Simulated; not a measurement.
# TiWN2: what a guessed cell relaxes into, part 2 of 3

Where does this trial cell of TiWN2 go when cell and atoms are let free?

DFT PBE, scalar-relativistic, plane waves, PAW.

## Step 3: Rough relaxation on the coarse mesh

Input file input.yaml:

```yaml
crystal:
  lattice:
    - [3.32874197, 0.0, 0.0]
    - [0.0, 3.32874197, 0.0]
    - [0.0, 0.0, 4.70755203]
  atoms:
    - { symbol: Ti, position: [0.5, 0.5, 0.5], spin: 1.0 }
    - { symbol: W, position: [0.0, 0.0, 0.0] }
    - { symbol: "N", position: [0.0, 0.0, 0.5] }
    - { symbol: "N", position: [0.5, 0.5, 0.0] }
basis:
  ecutwfc: 420
kpoints:
  mp_grid: { grid: [6, 6, 4] }
hamiltonian:
  xc: pbe
scf:
  occupations: { method: gaussian, width: 0.1 }
  lower_state_search: "off"
output:
  forces: true
  stress: true
  eigenvalues: true
  populations: true
magnetization:
  spin_polarized: true
relax:
  adjacent_minimum: "off"
  f_tol: 0.04
  max_steps: 70
  cell: { stress_tol: 0.4 }
```

Launch:

```sh
$ dft run input.yaml --threads 1 --pin off --max-ram 2560MiB --backend cpu --events-out ev --progress --plain --runs-dir out
```

The log of the run:

```text
Warning: RAYON_NUM_THREADS=1 ignored (pool sized by the plan → 1); use --threads N
Engine: dft, x86_64-unknown-linux-gnu
Pseudopotentials: kind: paw
Pseudopotential: Ti, paw, valence charge 12, recommended cutoff 420 eV (normal), Ti.paw
Pseudopotential: W, paw, valence charge 14, recommended cutoff 420 eV (normal), W.paw
Pseudopotential: N, paw, valence charge 5, recommended cutoff 420 eV (normal), N.paw
Functional definition: PBE
  parameter kappa = 0.804
  parameter beta = 0.06672455060314922
  exchange = pbe_x(kappa = kappa, mu = beta*pi^2/3)
  correlation = pbe_c(beta = beta)
Crystal: 4 atoms, lattice volume = 52.162 Å³
Basis set: ecut = 420 eV, 1023 PW (Γ), exchange–correlation on 48×48×64 points (8 copies of the dense FFT grid, shifted against one another)
Bands: 23, of which v1, the nominal top of the filled ones, is band 18 counted from 1 (17 counted from 0)
Symmetry: 16 space group operations
Space group: P4/mmm (ITA 123), of the structure as read, at distance tolerance 3.7e-5 Å
Magnetic group: BNS 123.339 (UNI 999), of the structure as read, at distance tolerance 3.7e-5 Å
k-points: 30 of 144
Non-local potential: Ti, projectors of the file, l = 0: 3, l = 1: 2, l = 2: 3, l = 3: 1
Non-local potential: W, projectors of the file, l = 0: 3, l = 1: 2, l = 2: 2, l = 3: 1
Non-local potential: N, projectors of the file, l = 0: 2, l = 1: 2, l = 2: 1
PAW form: soft (Blöchl's): semilocal exchange-correlation on the pseudo side does not see the compensation charge
PAW one-centre angular grid: Ti, 590 points (default); XC on 64 Gauss nodes
PAW one-centre angular grid: W, 590 points (default); XC on 64 Gauss nodes
PAW one-centre angular grid: N, 110 points (default); XC on 64 Gauss nodes
Initial density: superposition of atomic densities (chi_scale 0.1, normalization cell, long waves kept (reshape's long-wave potential 0.04 eV rms))
Starting moments: Σ|m| = 1 μB on 1 of 4 sites
Initial wavefunctions: pseudopotential atomic-orbital guess
Functional: x = pbe(κ = 0.804, μ = 0.2195149727645171), c = pbe(β = 0.06672455060314922)
SCF iter   1: F=—  HF=-13660.406214 eV  |F-HF|=—  |Δ(HF+E_count)|=         —  Δρ=1.48e-1 (↑1.48e-1 ↓9.60e-2)  dr2=7.22e1  dr2_m=5.23e-1  M=1.938 μB ∫|m|=1.960 μB  β_m=1.00  ethr=3.10e-3  ⟨swp⟩=4.5  Hψ=5089  notcnv=0
preconditioner: auto → Kerker (q_TF=auto, 2.565 Å⁻¹)  [metal: Δε(μ)=0.009 eV  Ē_g=7.285 eV  σ=0.100 eV  W_gap=0.05  n_scr=14 (ndim 8)  ℏωp=23.0 eV  f_vac=0.000  D(μ)=5.06/eV (n_scr^D=58)]
spin=Collinear: Kerker preconditioning applied to the charge; magnetization (m = ρ↑ − ρ↓) channel mixes plain (no charge-response kernel on spin).
SCF iter   2: F=—  HF=-13653.640484 eV  |F-HF|=—  |Δ(HF+E_count)|=    6.77e0  Δρ=7.61e-2 (↑7.61e-2 ↓3.15e-2)  dr2=3.91e0  dr2_m=8.21e-1  M=0.511 μB ∫|m|=0.713 μB  β_m=0.30  ethr=3.10e-3  ⟨swp⟩=3.3  Hψ=3433  notcnv=0  defer=26
SCF iter   3: F=—  HF=-13653.197975 eV  |F-HF|=—  |Δ(HF+E_count)|=   4.43e-1  Δρ=3.31e-2 (↑3.31e-2 ↓2.57e-2)  dr2=1.57e0  dr2_m=2.39e-1  M=0.709 μB ∫|m|=0.872 μB  β_m=0.30  ethr=3.10e-3  ⟨swp⟩=2.7  Hψ=2832  notcnv=0  defer=30
SCF iter   4: F=—  HF=-13653.079520 eV  |F-HF|=—  |Δ(HF+E_count)|=   1.18e-1  Δρ=3.71e-2 (↑3.71e-2 ↓1.98e-2)  dr2=6.14e-1  dr2_m=2.84e-1  M=0.379 μB ∫|m|=0.622 μB  β_m=0.30  ethr=3.10e-3  ⟨swp⟩=2.6  Hψ=2354  notcnv=0  defer=28
SCF iter   5: F=—  HF=-13653.158889 eV  |F-HF|=—  |Δ(HF+E_count)|=   7.94e-2  Δρ=2.24e-2 (↑1.25e-2 ↓2.24e-2)  dr2=1.61e0  dr2_m=3.55e-2  M=0.677 μB ∫|m|=0.837 μB  β_m=0.30  ethr=1.70e-3  ⟨swp⟩=2.4  Hψ=2287  notcnv=0  defer=29
SCF iter   6: F=—  HF=-13653.104105 eV  |F-HF|=—  |Δ(HF+E_count)|=   5.48e-2  Δρ=2.53e-2 (↑2.53e-2 ↓1.33e-2)  dr2=5.01e-1  dr2_m=1.45e-1  M=0.256 μB ∫|m|=0.545 μB  β_m=0.30  ethr=1.70e-3  ⟨swp⟩=2.6  Hψ=2440  notcnv=0  defer=25
SCF iter   7: F=—  HF=-13653.095285 eV  |F-HF|=—  |Δ(HF+E_count)|=   8.82e-3  Δρ=1.30e-2 (↑1.30e-2 ↓1.22e-2)  dr2=1.96e-2  dr2_m=7.30e-2  M=0.254 μB ∫|m|=0.522 μB  β_m=0.30  ethr=1.39e-3  ⟨swp⟩=1.8  Hψ=1744  notcnv=0  defer=23
Mixer restart at iter 7: flushing history
spin-set hold released at iteration 7 (site moments contracting): the magnetisation degrees of freedom join the quasi-Newton model from the next iteration; the mixer history was flushed
SCF iter   8: F=—  HF=-13653.107073 eV  |F-HF|=—  |Δ(HF+E_count)|=   1.18e-2  Δρ=1.09e-2 (↑9.48e-3 ↓1.09e-2)  dr2=2.82e-3  dr2_m=4.86e-2  M=0.205 μB ∫|m|=0.485 μB  β_m=0.65  ethr=5.45e-5  ⟨swp⟩=1.4  Hψ=1443  notcnv=0  defer=23
SCF iter   9: F=—  HF=-13653.144911 eV  |F-HF|=—  |Δ(HF+E_count)|=   3.78e-2  Δρ=1.23e-2 (↑1.23e-2 ↓4.22e-3)  dr2=1.62e-1  dr2_m=2.17e-2  M=-0.008 μB ∫|m|=0.349 μB  β_m=0.23  ethr=7.84e-6  ⟨swp⟩=2.4  Hψ=2684  notcnv=0  defer=23  recentre
SCF iter  10: F=—  HF=-13653.127581 eV  |F-HF|=—  |Δ(HF+E_count)|=   1.73e-2  Δρ=7.84e-3 (↑6.71e-3 ↓7.84e-3)  dr2=2.19e-3  dr2_m=2.48e-2  M=0.069 μB ∫|m|=0.404 μB  β_m=0.46  ethr=7.84e-6  ⟨swp⟩=2.2  Hψ=2777  notcnv=0  defer=23
SCF iter  11: F=—  HF=-13653.146910 eV  |F-HF|=—  |Δ(HF+E_count)|=   1.93e-2  Δρ=1.84e-3 (↑1.84e-3 ↓1.21e-3)  dr2=3.14e-3  dr2_m=7.28e-4  M=-0.186 μB ∫|m|=0.263 μB  β_m=0.56  ethr=6.10e-6  ⟨swp⟩=2.3  Hψ=2822  notcnv=0  defer=22
SCF iter  12: F=—  HF=-13653.147296 eV  |F-HF|=—  |Δ(HF+E_count)|=   3.86e-4  Δρ=8.00e-4 (↑8.00e-4 ↓7.66e-4)  dr2=6.59e-5  dr2_m=2.67e-4  M=-0.190 μB ∫|m|=0.271 μB  β_m=0.78  ethr=6.10e-6  ⟨swp⟩=1.6  Hψ=1575  notcnv=0  defer=21
SCF iter  13: F=—  HF=-13653.147814 eV  |F-HF|=—  |Δ(HF+E_count)|=   5.17e-4  Δρ=4.94e-4 (↑4.94e-4 ↓4.19e-4)  dr2=4.61e-5  dr2_m=9.24e-5  M=-0.214 μB ∫|m|=0.288 μB  β_m=0.89  ethr=1.83e-7  ⟨swp⟩=2.1  Hψ=2504  notcnv=0  defer=21
SCF iter  14: F=—  HF=-13653.147924 eV  |F-HF|=—  |Δ(HF+E_count)|=   1.10e-4  Δρ=3.98e-4 (↑3.98e-4 ↓1.97e-4)  dr2=1.34e-4  dr2_m=3.01e-5  M=-0.245 μB ∫|m|=0.304 μB  β_m=0.89  ethr=1.28e-7  ⟨swp⟩=2.1  Hψ=2484  notcnv=0  defer=21
SCF iter  15: F=—  HF=-13653.147975 eV  |F-HF|=—  |Δ(HF+E_count)|=   5.14e-5  Δρ=2.59e-4 (↑2.57e-4 ↓2.59e-4)  dr2=3.64e-5  dr2_m=2.63e-5  M=-0.260 μB ∫|m|=0.322 μB  β_m=0.94  ethr=1.28e-7  ⟨swp⟩=2.0  Hψ=2449  notcnv=0  defer=21
SCF iter  16: F=—  HF=-13653.148072 eV  |F-HF|=—  |Δ(HF+E_count)|=   9.68e-5  Δρ=2.88e-4 (↑2.27e-4 ↓2.88e-4)  dr2=1.34e-4  dr2_m=1.58e-5  M=-0.274 μB ∫|m|=0.354 μB  β_m=0.97  ethr=1.01e-7  ⟨swp⟩=2.3  Hψ=2516  notcnv=0  defer=20
SCF iter  17: F=—  HF=-13653.148131 eV  |F-HF|=—  |Δ(HF+E_count)|=   5.93e-5  Δρ=2.19e-4 (↑1.63e-4 ↓2.19e-4)  dr2=6.29e-5  dr2_m=1.17e-5  M=-0.291 μB ∫|m|=0.379 μB  β_m=0.37  ethr=1.01e-7  ⟨swp⟩=2.1  Hψ=2431  notcnv=0  defer=19
SCF iter  18: F=—  HF=-13653.148196 eV  |F-HF|=—  |Δ(HF+E_count)|=   6.43e-5  Δρ=1.31e-4 (↑9.18e-5 ↓1.31e-4)  dr2=5.63e-6  dr2_m=5.54e-6  M=-0.317 μB ∫|m|=0.413 μB  β_m=0.78  ethr=1.01e-7  ⟨swp⟩=2.2  Hψ=2490  notcnv=0  defer=19
SCF iter  19: F=—  HF=-13653.148271 eV  |F-HF|=—  |Δ(HF+E_count)|=   7.55e-5  Δρ=8.99e-5 (↑5.21e-5 ↓8.99e-5)  dr2=4.07e-6  dr2_m=1.88e-6  M=-0.375 μB ∫|m|=0.493 μB  β_m=0.89  ethr=1.57e-8  ⟨swp⟩=3.2  Hψ=3427  notcnv=0  defer=19
SCF iter  20: F=—  HF=-13653.148277 eV  |F-HF|=—  |Δ(HF+E_count)|=   5.73e-6  Δρ=3.26e-5 (↑3.26e-5 ↓1.73e-5)  dr2=4.27e-7  dr2_m=2.45e-7  M=-0.387 μB ∫|m|=0.510 μB  β_m=0.95  ethr=1.13e-8  ⟨swp⟩=2.4  Hψ=2553  notcnv=0  defer=19
SCF iter  21: F=—  HF=-13653.148277 eV  |F-HF|=—  |Δ(HF+E_count)|=   3.21e-7  Δρ=1.51e-5 (↑8.50e-6 ↓1.51e-5)  dr2=3.21e-7  dr2_m=3.03e-8  M=-0.388 μB ∫|m|=0.510 μB  β_m=0.93  ethr=1.19e-9  ⟨swp⟩=2.0  Hψ=2390  notcnv=0  defer=19
iter 22 did not close the SCF: its close was put off for a magnetic moment that had not settled (scf_convergence_deferred on its scf_iter line)
SCF iter  22: F=-13653.148277 eV  HF=-13653.148277 eV  |F-HF|=4.31e-10  |Δ(HF+E_count)|=   2.69e-7  Δρ=4.39e-6 (↑3.52e-6 ↓4.39e-6)  dr2=7.99e-9  dr2_m=5.91e-9  M=-0.392 μB ∫|m|=0.515 μB  β_m=0.97  ethr=2.78e-10  ⟨swp⟩=5.2  Hψ=6283  notcnv=0
iter 23 did not close the SCF: its close was put off for a magnetic moment that had not settled (scf_convergence_deferred on its scf_iter line)
SCF iter  23: F=-13653.148277 eV  HF=-13653.148277 eV  |F-HF|=3.71e-9  |Δ(HF+E_count)|=   2.35e-8  Δρ=2.07e-6 (↑1.25e-6 ↓2.07e-6)  dr2=4.77e-9  dr2_m=4.80e-10  M=-0.393 μB ∫|m|=0.517 μB  β_m=0.96  ethr=2.22e-11  ⟨swp⟩=1.9  Hψ=4799  notcnv=0
iter 24 did not close the SCF: its close was put off for a magnetic moment that had not settled (scf_convergence_deferred on its scf_iter line)
SCF iter  24: F=-13653.148277 eV  HF=-13653.148277 eV  |F-HF|=2.85e-9  |Δ(HF+E_count)|=  4.89e-10  Δρ=1.43e-6 (↑1.43e-6 ↓1.23e-6)  dr2=3.54e-9  dr2_m=2.53e-10  M=-0.393 μB ∫|m|=0.517 μB  β_m=0.87  ethr=1.32e-11  ⟨swp⟩=1.6  Hψ=3889  notcnv=0
SCF iter  25: F=-13653.148277 eV  HF=-13653.148277 eV  |F-HF|=1.05e-9  |Δ(HF+E_count)|=  3.95e-10  Δρ=8.17e-7 (↑8.17e-7 ↓6.75e-7)  dr2=1.24e-9  dr2_m=9.01e-11  M=-0.393 μB ∫|m|=0.517 μB  ethr=9.82e-12  ⟨swp⟩=1.3  Hψ=3756  notcnv=0
the search or the solves at the SCF's close seem to have found levels that the self-consistency loop had missed (the run counts 2). By its estimate they hold under 1e-12 electrons; where the run keeps them, the occupations were computed again with them
SCF 1 converged in 25 iterations: F = -13653.148277 eV  dr2 = 1.24e-9
relax step   1: F+E_penalty+E_count = -13653.14827747 eV  Δ(F+E_penalty+E_count) = +0.000e0 eV  max|allowed force component| = 9.171e-29 eV/Å  Δτ_max = 0.0000 Å  P = -47.217 GPa  Ω = 52.162 Å³  (25 SCF iters, dr2 threshold 1.00e-7 eV, accepted)
[... from here on, the SCF cycles and remarks between the steps are left out ...]
relax step   2: F+E_penalty+E_count = -13654.91477324 eV  Δ(F+E_penalty+E_count) = -1.766e0 eV  max|allowed force component| = 3.885e-29 eV/Å  Δτ_max = 0.0000 Å  P = -31.097 GPa  Ω = 45.272 Å³  energy of the carried Pulay correction = +1.619e-2 eV  (15 SCF iters, dr2 threshold 4.00e-7 eV, accepted)
relax step   3: F+E_penalty+E_count = -13655.55107400 eV  Δ(F+E_penalty+E_count) = -6.363e-1 eV  max|allowed force component| = 4.166e-30 eV/Å  Δτ_max = 0.0000 Å  P = -1.212 GPa  Ω = 39.900 Å³  energy of the carried Pulay correction = +3.051e-2 eV  (12 SCF iters, dr2 threshold 4.00e-7 eV, accepted)
relax step   4: F+E_penalty+E_count = -13655.55628621 eV  Δ(F+E_penalty+E_count) = -5.212e-3 eV  max|allowed force component| = 2.835e-30 eV/Å  Δτ_max = 0.0000 Å  P = +0.900 GPa  Ω = 39.659 Å³  energy of the carried Pulay correction = +3.120e-2 eV  (11 SCF iters, dr2 threshold 4.00e-7 eV, accepted)
relax step   5: F+E_penalty+E_count = -13655.55629487 eV  Δ(F+E_penalty+E_count) = -8.655e-6 eV  max|allowed force component| = 6.035e-29 eV/Å  Δτ_max = 0.0000 Å  P = +0.022 GPa  Ω = 39.769 Å³  energy of the carried Pulay correction = +3.088e-2 eV  (9 SCF iters, dr2 threshold 4.00e-7 eV, accepted)
relax step   6: F+E_penalty+E_count = -13655.54445579 eV  Δ(F+E_penalty+E_count) = +1.184e-2 eV  max|allowed force component| = 4.418e-29 eV/Å  Δτ_max = 0.0000 Å  P = -0.394 GPa  Ω = 39.769 Å³  stress off target by 4.23e-1 GPa  SCF on the basis re-selected at this cell (its energy is not comparable with the rows above)  (7 SCF iters)
relax step   7: F+E_penalty+E_count = -13655.54467048 eV  Δ(F+E_penalty+E_count) = -2.147e-4 eV  max|allowed force component| = 4.068e-30 eV/Å  Δτ_max = 0.0000 Å  P = +0.005 GPa  Ω = 39.720 Å³  energy of the carried Pulay correction = +1.550e-4 eV  (8 SCF iters, dr2 threshold 4.00e-7 eV, accepted)
relax step   8: F+E_penalty+E_count = -13655.54447381 eV  Δ(F+E_penalty+E_count) = +1.967e-4 eV  max|allowed force component| = 1.381e-30 eV/Å  Δτ_max = 0.0000 Å  P = -0.000 GPa  Ω = 39.720 Å³  stress off target by 1.70e-2 GPa  SCF on the basis re-selected at this cell (its energy is not comparable with the rows above)  (5 SCF iters)
basis re-selected at this cell: Δ(F+E_penalty+E_count) = +1.967e-4 eV, ΔP = -0.005 GPa vs the last step (what re-selecting the basis moved, of the pressure what is left beyond the Pulay correction that the steps carried, after the strain that the cell walked since its last selection, with what the two solves' SCF thresholds leave and, on support functions, any second-order correction that the steps lacked; it is no measure of the basis error at this ecutwfc). This SCF's stress stands 1.70e-2 GPa from its target on what of the cell is left free (relax.cell.stress_tol is 4.00e-1 GPa) and its largest allowed force component is 1.38e-30 eV/Å (relax.f_tol is 4.00e-2 eV/Å): within both
SCF converged after 5 iterations
Magnetization: -0.0000 μB (18.0000 up, 18.0000 down)
Absolute magnetization: 0.0000 μB (∫|ρ↑−ρ↓|, with the PAW one-centre terms)
Spin contamination: 0.0000 ħ² per cell (⟨S²⟩ above its minimum at these occupations)
Per-site moments (μB) at R_I (Å): [(3.2233519219106594e-6, 0.8693769929010217), (-4.039681326174606e-6, 0.8693769929010217), (-3.211349050125822e-7, 0.8693769929010217), (-9.894833098103278e-7, 0.8693769929010217)]
Free energy (F): -13655.544474 eV
Harris-Foulkes:  -13655.544474 eV  (|F-HF|=5.80e-10)
Internal energy: -13655.533402 eV  (E = F + TS)
E sigma→0 (E₀):  -13655.538938 eV
Entropy (-TS):   -0.011072 eV (-2.768 meV/atom)
Fermi energy:    20.057381 eV
--- Per-component energies (eV) ---
  E_band       = -138.356549
  E_kinetic    = 991.449596
  E_local      = -1488.018206  (includes V_loc(G=0)·N_el)
  E_nonlocal   = 98.054637
  E_hartree    = 555.629071
  E_xc         = -487.296346
  E_vxc        = -517.385951  (∫ρ·V_xc dr)
  E_paw        = -9864.397173  (= ΣΔE_a)
  E_vpaw       = -333.714729  (= ΣTr[D̂ρ^β])
  E_aug_tail   = 0.000243  (compensation charges beyond the density's cutoff)
  E_ewald      = -3460.955226
  E_smearing   = -0.011072  (= −TS)
  E_closure    = 0.000000  (closes the sum)
  Σ components = -13655.544474   (vs F -13655.544474, Δ=0.00e0)
--- Forces (eV/Å), atoms counted from 1 ---
  atom   1  Ti     0.00000000     0.00000000     0.00000000
  atom   2  W      0.00000000     0.00000000     0.00000000
  atom   3  N     -0.00000000     0.00000000     0.00000000
  atom   4  N     -0.00000000     0.00000000     0.00000000
  max |Σ_I F_I| component: 1.97e-30 eV/Å
--- Stress (GPa, compression-positive) ---
       -0.009077       0.000000       0.000000
        0.000000      -0.009077       0.000000
        0.000000       0.000000       0.017028
  P = ⅓ Tr σ = -0.0004 GPa (-0.004 kbar)
--- Band table (eV; the first three rows and the last of 60) ---
  k-point 0 ↑: bands = ["-55.3996", "-37.8696", "-19.7721", "-19.5503", "-19.5503", "-14.2127", "-14.0584", "-14.0584", "1.6911", "3.1867", "13.6834", "14.9388", "15.7233", "15.7233", "16.9641", "16.9641", "17.0083", "18.0878", "18.0878", "18.8243", "19.5904", "19.9419", "21.3602"]
  k-point 1 ↑: bands = ["-55.3995", "-37.8697", "-19.7757", "-19.5490", "-19.5490", "-14.2380", "-14.0599", "-14.0599", "2.0883", "3.3828", "12.7654", "14.6476", "15.1657", "15.5823", "15.5823", "16.0169", "16.0169", "18.3532", "19.6583", "19.6583", "19.7674", "21.1288", "21.3486"]
  k-point 2 ↑: bands = ["-55.3995", "-37.8698", "-19.7793", "-19.5477", "-19.5477", "-14.2632", "-14.0615", "-14.0615", "2.5690", "3.5619", "11.9062", "13.1789", "15.4536", "15.4536", "15.4627", "15.5453", "15.5453", "17.8309", "20.0359", "20.8065", "21.4814", "21.4814", "21.5711"]
  k-point 29 ↓: bands = ["-55.3708", "-37.8201", "-19.8396", "-19.8396", "-19.7155", "-14.2820", "-14.2820", "-14.2049", "3.3101", "4.2804", "12.5291", "13.1962", "13.1962", "13.6682", "13.6682", "13.7942", "20.2173", "20.2173", "20.5529", "20.5529", "22.0517", "22.3709", "22.5358"]
--- Relaxed structure (6 steps of the walk, 6 accepted, 2 SCFs on fresh bases) ---
  F+E_penalty+E_count = -13655.54447381 eV   max|allowed force component| = 1.381e-30 eV/Å   (the final SCF, on the basis selected at the relaxed cell)
  cell:  # Å, volume = 39.7202 Å³
    - [3.069718100173368, 3.47451225269784e-33, -6.434281949440444e-34]
    - [7.292186209365836e-34, 3.069718100173368, 9.115232761707295e-35]
    - [-1.8805527475456492e-33, 1.2890885769466142e-34, 4.215161177701923]
  atoms:
    - { symbol: Ti, position: [0.5, 0.5, 0.5] }
    - { symbol: W, position: [6.425065451751509e-35, 4.283735988129126e-34, 8.172310973631835e-35] }
    - { symbol: N, position: [1.2267502763640638e-34, 4.286843573631537e-34, 0.5] }
    - { symbol: N, position: [0.5, 0.5, -8.18429676337561e-35] }
--- Löwdin populations: 4 sites ---
  site symbol       q [e]    m [muB]
     0     Ti     11.2201     0.0000
     1      W     13.1183    -0.0000
     2      N      5.7690    -0.0000
     3      N      5.7422    -0.0000
  spilling = 0.004177 (of n_electrons = 36.000000)
```

It took 26 s on 1 thread of Intel Xeon 6975P-C (Granite Rapids), shared host; peak memory 0.41 GiB.

Step by step:

| step | energy from step 1 (eV/cell) | largest force component (eV/Å) | pressure (GPa) | volume (Å³) |
| --- | --- | --- | --- | --- |
| 1 | 0.0000 | 0.0000 | -47.22 | 52.16 |
| 2 | -1.7665 | 0.0000 | -31.10 | 45.27 |
| 3 | -2.4028 | 0.0000 | -1.21 | 39.90 |
| 4 | -2.4080 | 0.0000 | 0.90 | 39.66 |
| 5 | -2.4080 | 0.0000 | 0.02 | 39.77 |
| 6 | -2.3962 | 0.0000 | -0.39 | 39.77 |
| 7 | -2.3964 | 0.0000 | 0.01 | 39.72 |
| 8 | -2.3962 | 0.0000 | 0.00 | 39.72 |

Step 1 is the start. Steps 6, 8 each repeat the geometry before them on a plane-wave basis chosen anew, so the energy can jump there without any move.

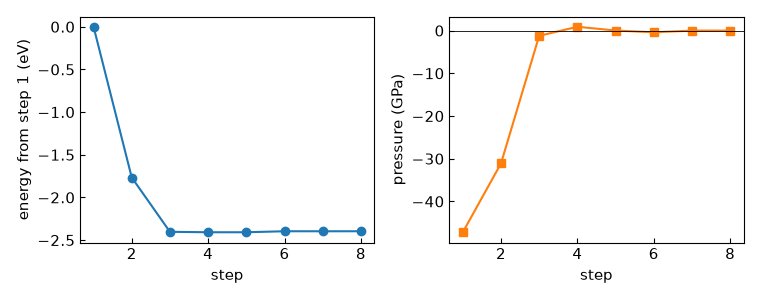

Energy and pressure along the relaxation.

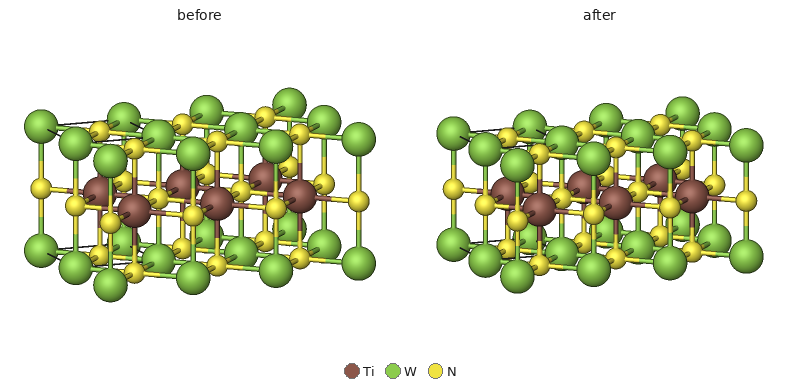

The structure before (left) and after (right) the relaxation, drawn at the same scale.

|  | before | after | change |
| --- | --- | --- | --- |
| a (Å) | 3.329 | 3.070 | -7.8 % |
| b (Å) | 3.329 | 3.070 | -7.8 % |
| c (Å) | 4.708 | 4.215 | -10.5 % |
| volume (Å³/atom) | 13.04 | 9.93 | -23.9 % |
| shortest distance (Å) | 2.354 | 2.108 | -10.5 % |
| space group (0.01 Å) | P4/mmm | P4/mmm | same |

The run keeps the 16 symmetry operations of the start, so it could not have lowered the symmetry.

Site by site:

```
atom  Löwdin electrons
 Ti1             11.22
  W2             13.12
  N3              5.77
  N4              5.74
```

The Löwdin counts miss 0.15 of the 36 electrons, which the atomic orbitals do not span, so they are no charges.

(Part 2 of 3 ends here.)
